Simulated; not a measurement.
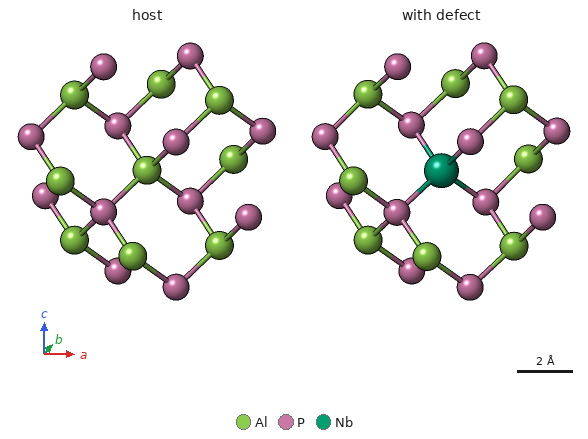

Left: perfect AlP. Right: the same region with one point defect, after relaxing the atoms in a supercell of 64 sites. Style: ball-and-stick. Shown: the atoms within 5.4 Å of one point, in a slice 5.0 Å thick across the line of sight, slightly off an axis.

Computed with DFT, PBEsol, PAW, plane waves. (plane-wave cutoff 420 eV; k-point mesh 1 × 1 × 1; mesh shifted by (0.25, 0.25, 0.25); no spin polarisation) Fermi-Dirac smearing of 0.01 eV. The axes drawn are those of the host's conventional cell.

Q: Which defect is it?

A: An aluminium atom is replaced by niobium.

The charge state of the cell is 0.

Q: How does the lattice respond?

A: In the host the Al atom has 4 P at 2.37 Å; the Nb atom ends with 4 P at 2.41 to 2.42 Å. Of the host's atoms, a phosphorus atom moves furthest from its site, by 0.08 Å.

Run time: a run of the PBEsol relaxation behind this (64 atoms in its input) took 31 s of wall time on 7 threads of Arm Neoverse V2. The machine was shared, so the time is rough. The program was a development build.
